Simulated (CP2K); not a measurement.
**CN− (cyanide): levels of theory compared**

Wanted: a comparison of 5 runs (B3LYP/aug-cc-pVTZ, PBE/aug-cc-pVTZ, PBE0/aug-cc-pVTZ, r2SCAN/aug-cc-pVTZ, wB97X/aug-cc-pVTZ) of CN− (cyanide). 

The results are computed with CP2K 2026.2.

### 1 The system as given

CN−: 2 atoms, total charge -1, spin state singlet. SMILES: `[C-]#N`. The coordinates come from a PBE0-D4/def2-TZVPD relaxation.

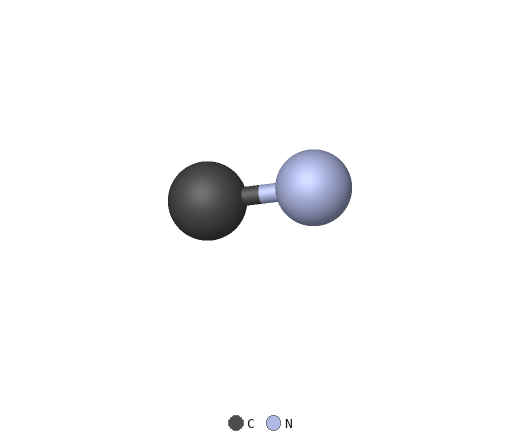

The structure, seen from a chosen angle (carbon dark grey, nitrogen light blue).

### 2 The energy at B3LYP/aug-cc-pVTZ (run 1)

Input file job.inp:

```
&GLOBAL
 PROJECT_NAME job
 RUN_TYPE ENERGY
 PRINT_LEVEL MEDIUM
&END

&FORCE_EVAL
 METHOD Quickstep
 &DFT
  BASIS_SET_FILE_NAME ./aug_cc_pvtz.basis
  POTENTIAL_FILE_NAME POTENTIAL
  CHARGE -1
  MULTIPLICITY 1
  # Quickstep
  &QS
   METHOD GAPW
   EPS_DEFAULT 1.0E-10
  &END
  # real-space grids
  &MGRID
   CUTOFF 280
   REL_CUTOFF 50
   NGRIDS 4
  &END
  &POISSON
   PERIODIC NONE
   POISSON_SOLVER WAVELET
  &END
  &SCF
   SCF_GUESS ATOMIC
   EPS_SCF 1.0E-07
   MAX_SCF 100
   ADDED_MOS 3
   &DIAGONALIZATION
    ALGORITHM STANDARD
   &END
   &MIXING
    METHOD DIRECT_P_MIXING
    ALPHA 0.4
   &END
  &END
  # exchange and correlation
  &XC
   &XC_FUNCTIONAL
    &HYB_GGA_XC_B3LYP
    &END
   &END
   # exact exchange
   &HF
    FRACTION 0.2
    &SCREENING
     EPS_SCHWARZ 1.0E-10
     SCREEN_ON_INITIAL_P F
    &END
    &INTERACTION_POTENTIAL
     POTENTIAL_TYPE COULOMB
    &END
    &MEMORY
     MAX_MEMORY 1050
    &END
   &END
  &END
  # extra output
  &PRINT
   &MOMENTS
    PERIODIC F
    REFERENCE COM
    MAX_MOMENT 1
   &END
   &MO ON
    ENERGIES T
    OCCUPATION_NUMBERS T
    NDIGITS 6
    &EACH
     QS_SCF 0
    &END
    ADD_LAST NUMERIC
   &END
   &LOWDIN ON
   &END
   &HIRSHFELD OFF
   &END
  &END
 &END
 &SUBSYS
  # vacuum box
  &CELL
   ABC [angstrom] 12.6 12.6 12.6
   PERIODIC NONE
  &END
  &COORD
   SCALED T
   C    0.53965873   0.48716667   0.52042063
   N    0.46034127   0.51283333   0.47957937
  &END
  &KIND C
   BASIS_SET aug-cc-pVTZ
   POTENTIAL ALL
   LEBEDEV_GRID 194
   RADIAL_GRID 100
  &END
  &KIND N
   BASIS_SET aug-cc-pVTZ
   POTENTIAL ALL
   LEBEDEV_GRID 194
   RADIAL_GRID 100
  &END
 &END
&END
```

Started as:

```bash
$ OMP_NUM_THREADS=1 cp2k.psmp -i job.inp -o job.out
```

Standard output:

```text
CP2K| version string:                                       CP2K version 2026.2
[...]
 GLOBAL| Method name                                                        CP2K
[...]
 GLOBAL| Run type                                                         ENERGY
[...]
 DFT| Spin restricted Kohn-Sham (RKS) calculation                            RKS
 DFT| Multiplicity                                                             1
[...]
 DFT| Charge                                                                  -1
[...]
 FUNCTIONAL| HYB_GGA_XC_B3LYP:
[...]
 QS| Method:                                                                GAPW
[...]
 QS| Density cutoff [a.u.]:                                                140.0
[...]
 QS| Relative density cutoff [a.u.]:                                        25.0
[...]
                             - Atoms:                                          2
[...]
                             - Spherical basis functions:                     92
[...]
 Number of electrons:                                                         14
[...]
     1 P_Mix/Diag. 0.40E+00   17.7     1.92346192       -96.8687140636 -9.69E+01
[...]
    16 DIIS/Diag.  0.49E-07    6.1     0.00000004       -92.8955507134  1.28E-13
  *** SCF run converged in    16 steps ***
[...]
  Overlap energy of the core charge distribution:               0.00002032822192
  Self energy of the core charge distribution:                -76.91232336223581
  Core Hamiltonian energy:                                    -14.81698336767492
  Hartree energy:                                              18.79270586851796
  Exchange-correlation energy:                                 -3.69166944883204
  Hartree-Fock Exchange energy:                                -2.37234728479385
[...]
 ENERGY| Total FORCE_EVAL ( QS ) energy [hartree]            -92.895550713396517
[...]
```

It took 98 s on 1 thread of Intel Xeon Platinum 8259CL at 2.50GHz (Skylake/Cascade Lake), shared host; peak memory 0.96 GiB.

### 3 A single-point energy at PBE/aug-cc-pVTZ (run 2)

Input file molecule.inp:

```
&GLOBAL
  PROJECT_NAME molecule
  RUN_TYPE ENERGY
  PRINT_LEVEL MEDIUM
&END GLOBAL
&FORCE_EVAL
  METHOD QS
  &DFT
    BASIS_SET_FILE_NAME ./aug_cc_pvtz.basis
    POTENTIAL_FILE_NAME POTENTIAL
    CHARGE -1
    MULTIPLICITY 1
    &QS
      METHOD GAPW
      EPS_DEFAULT 1.0E-10
    &END QS
    &MGRID
      CUTOFF 280
      REL_CUTOFF 50
      NGRIDS 4
    &END MGRID
    &POISSON
      PERIODIC NONE
      POISSON_SOLVER WAVELET
    &END POISSON
    &SCF
      SCF_GUESS ATOMIC
      EPS_SCF 1.0E-06
      MAX_SCF 30
      &OT ON
        MINIMIZER DIIS
        PRECONDITIONER FULL_SINGLE_INVERSE
      &END OT
      &OUTER_SCF
        EPS_SCF 1.0E-06
        MAX_SCF 5
      &END OUTER_SCF
    &END SCF
    &XC
      &XC_FUNCTIONAL
        &GGA_X_PBE
        &END GGA_X_PBE
        &GGA_C_PBE
        &END GGA_C_PBE
      &END XC_FUNCTIONAL
    &END XC
    &PRINT
      &MOMENTS
        PERIODIC F
        REFERENCE COM
        MAX_MOMENT 1
      &END MOMENTS
      &MO_CUBES
        NLUMO 1
        NHOMO -1
        WRITE_CUBE F
      &END MO_CUBES
      &LOWDIN ON
      &END LOWDIN
      &HIRSHFELD OFF
      &END HIRSHFELD
      &MO_MOLDEN ON
        NDIGITS 8
        NLUMO 1
      &END MO_MOLDEN
    &END PRINT
  &END DFT
  &SUBSYS
    &CELL
      ABC [angstrom] 12.6 12.6 12.6
      PERIODIC NONE
    &END CELL
    &COORD
      C      0.499700    -0.161700     0.257300
      N     -0.499700     0.161700    -0.257300
    &END COORD
    &TOPOLOGY
      &CENTER_COORDINATES
      &END CENTER_COORDINATES
    &END TOPOLOGY
    &KIND C
      BASIS_SET aug-cc-pVTZ
      POTENTIAL ALL
      LEBEDEV_GRID 194
      RADIAL_GRID 100
    &END KIND
    &KIND N
      BASIS_SET aug-cc-pVTZ
      POTENTIAL ALL
      LEBEDEV_GRID 194
      RADIAL_GRID 100
    &END KIND
  &END SUBSYS
&END FORCE_EVAL
```

Started as:

```bash
$ OMP_NUM_THREADS=1 cp2k.psmp -i molecule.inp -o molecule.out
```

Standard output:

```text
CP2K| version string:                                       CP2K version 2026.2
[...]
 GLOBAL| Method name                                                        CP2K
[...]
 GLOBAL| Run type                                                         ENERGY
[...]
 DFT| Spin restricted Kohn-Sham (RKS) calculation                            RKS
 DFT| Multiplicity                                                             1
[...]
 DFT| Charge                                                                  -1
[...]
 FUNCTIONAL| GGA_X_PBE:
[...]
 FUNCTIONAL| GGA_C_PBE:
[...]
 QS| Method:                                                                GAPW
[...]
 QS| Density cutoff [a.u.]:                                                140.0
[...]
 QS| Relative density cutoff [a.u.]:                                        25.0
[...]
                             - Atoms:                                          2
[...]
                             - Spherical basis functions:                     92
[...]
 Number of electrons:                                                         14
[...]
     1 OT DIIS     0.80E-01    4.3     0.59150882       -84.9060414619 -8.49E+01
[...]
     5 OT DIIS     0.80E-01    3.3     0.00000081       -92.7783180814 -7.20E-12
  *** SCF run converged in     5 steps ***
[...]
  Overlap energy of the core charge distribution:               0.00002032818562
  Self energy of the core charge distribution:                -76.91232336223581
  Core Hamiltonian energy:                                    -14.83296345430068
  Hartree energy:                                              18.80308699208420
  Exchange-correlation energy:                                 -4.49673387009344
[...]
 HOMO - LUMO gap [eV] :    4.429357
 ENERGY| Total FORCE_EVAL ( QS ) energy [hartree]            -92.778318081359060
[...]
```

It took 5.4 min on 1 thread of Intel Xeon Platinum 8259CL at 2.50GHz (Skylake/Cascade Lake), shared host; peak memory 0.86 GiB.

Runs 3 to 4 aren't shown in full; the table further down has their settings and results.

### 4 The energy at wB97X/aug-cc-pVTZ (run 5)

Input file calc.inp:

```
&GLOBAL
    PROJECT calc
    RUN_TYPE ENERGY
    PRINT_LEVEL MEDIUM
&END GLOBAL
&FORCE_EVAL
    METHOD QS
    &DFT
        BASIS_SET_FILE_NAME ./aug_cc_pvtz.basis
        POTENTIAL_FILE_NAME POTENTIAL
        CHARGE -1
        MULTIPLICITY 1
        &QS
            METHOD GAPW
            EPS_DEFAULT 1.0E-10
        &END QS
        &MGRID
            CUTOFF 280
            REL_CUTOFF 50
            NGRIDS 4
        &END MGRID
        &POISSON
            PERIODIC NONE
            POISSON_SOLVER WAVELET
        &END POISSON
        &SCF
            SCF_GUESS ATOMIC
            EPS_SCF 1.0E-07
            MAX_SCF 150
            ADDED_MOS 10
            &DIAGONALIZATION
                ALGORITHM STANDARD
            &END DIAGONALIZATION
            &MIXING
                METHOD DIRECT_P_MIXING
                ALPHA 0.4
            &END MIXING
        &END SCF
        &XC
            &XC_FUNCTIONAL
                &HYB_GGA_XC_WB97X
                &END HYB_GGA_XC_WB97X
            &END XC_FUNCTIONAL
            &HF
                FRACTION 1.0
                &SCREENING
                    EPS_SCHWARZ 1.0E-10
                    SCREEN_ON_INITIAL_P F
                &END SCREENING
                &INTERACTION_POTENTIAL
                    POTENTIAL_TYPE MIX_CL
                    SCALE_COULOMB 0.157706
                    SCALE_LONGRANGE 0.842294
                    OMEGA 0.3
                &END INTERACTION_POTENTIAL
                &MEMORY
                    MAX_MEMORY 1050
                &END MEMORY
            &END HF
        &END XC
        &PRINT
            &MOMENTS
                PERIODIC F
                REFERENCE COM
                MAX_MOMENT 1
            &END MOMENTS
            &MO ON
                ENERGIES T
                OCCUPATION_NUMBERS T
                NDIGITS 6
                &EACH
                    QS_SCF 0
                &END EACH
                ADD_LAST NUMERIC
            &END MO
            &LOWDIN ON
            &END LOWDIN
            &HIRSHFELD OFF
            &END HIRSHFELD
        &END PRINT
    &END DFT
    &SUBSYS
        &CELL
            ABC [angstrom] 12.6 12.6 12.6
            PERIODIC NONE
        &END CELL
        &COORD
            C      0.499700    -0.161700     0.257300
            N     -0.499700     0.161700    -0.257300
        &END COORD
        &TOPOLOGY
            &CENTER_COORDINATES
            &END CENTER_COORDINATES
        &END TOPOLOGY
        &KIND C
            BASIS_SET aug-cc-pVTZ
            POTENTIAL ALL
            LEBEDEV_GRID 194
            RADIAL_GRID 100
        &END KIND
        &KIND N
            BASIS_SET aug-cc-pVTZ
            POTENTIAL ALL
            LEBEDEV_GRID 194
            RADIAL_GRID 100
        &END KIND
    &END SUBSYS
&END FORCE_EVAL
```

Started as:

```bash
$ OMP_NUM_THREADS=1 cp2k.psmp calc.inp > calc.out
```

Standard output:

```text
CP2K| version string:                                       CP2K version 2026.2
[...]
 GLOBAL| Method name                                                        CP2K
[...]
 GLOBAL| Run type                                                         ENERGY
[...]
 DFT| Spin restricted Kohn-Sham (RKS) calculation                            RKS
 DFT| Multiplicity                                                             1
[...]
 DFT| Charge                                                                  -1
[...]
 FUNCTIONAL| HYB_GGA_XC_WB97X:
[...]
 QS| Method:                                                                GAPW
[...]
 QS| Density cutoff [a.u.]:                                                140.0
[...]
 QS| Relative density cutoff [a.u.]:                                        25.0
[...]
                             - Atoms:                                          2
[...]
                             - Spherical basis functions:                     92
[...]
 Number of electrons:                                                         14
[...]
     1 P_Mix/Diag. 0.40E+00   22.8     0.91717310       -96.8526320864 -9.69E+01
[...]
    18 DIIS/Diag.  0.32E-07    3.7     0.00000006       -92.8634217954 -2.56E-13
  *** SCF run converged in    18 steps ***
[...]
  Overlap energy of the core charge distribution:               0.00002032818562
  Self energy of the core charge distribution:                -76.91232336223581
  Core Hamiltonian energy:                                    -14.87241499969924
  Hartree energy:                                              18.85863744122247
  Exchange-correlation energy:                                 -2.55030364756934
  Hartree-Fock Exchange energy:                                -3.69951166634386
[...]
 ENERGY| Total FORCE_EVAL ( QS ) energy [hartree]            -92.863421795410659
[...]
```

It took 91 s on 1 thread of Intel Xeon Platinum 8259CL at 2.50GHz (Skylake/Cascade Lake), shared host; peak memory 0.95 GiB.

### 5 Overview of the runs

```
run               level  SCF convergence threshold  iteration cap  energy (Eh)  HOMO energy (eV)  LUMO energy (eV)  HOMO–LUMO gap (eV)  wall time
  1   B3LYP/aug-cc-pVTZ                      1e-07            100   -92.895551             -1.25              4.63                5.89       98 s
  2     PBE/aug-cc-pVTZ                      1e-06             30   -92.778318              0.01              4.44                4.43    5.4 min
  3    PBE0/aug-cc-pVTZ                      1e-07            100   -92.774493             -1.41              4.81                6.23       80 s
  4  r2SCAN/aug-cc-pVTZ                      1e-07            150   -92.834724             -0.27              5.14                5.41    3.2 min
  5   wB97X/aug-cc-pVTZ                      1e-07            150   -92.863422             -4.05              5.99               10.04       91 s
```

### 6 What came out

| quantity | value |
| --- | --- |
| run 5: total energy | -92.86342 Eh |
| run 5: HOMO energy | -4.05 eV |
| run 5: LUMO energy | 5.99 eV |
| run 5: HOMO–LUMO gap (to an unbound level, set by the basis) | 10.04 eV |

What this shows: The HOMO–LUMO gap runs from 4.43 eV (PBE/aug-cc-pVTZ) to 10.04 eV (wB97X/aug-cc-pVTZ). The empty levels of an anion lie above zero and hang on the basis. Totals of different functionals can't be ranked against each other. In run 2 the HOMO lies above zero, so the outermost electron may be held by the basis alone. All runs together took 13 min, the longest 5.4 min.
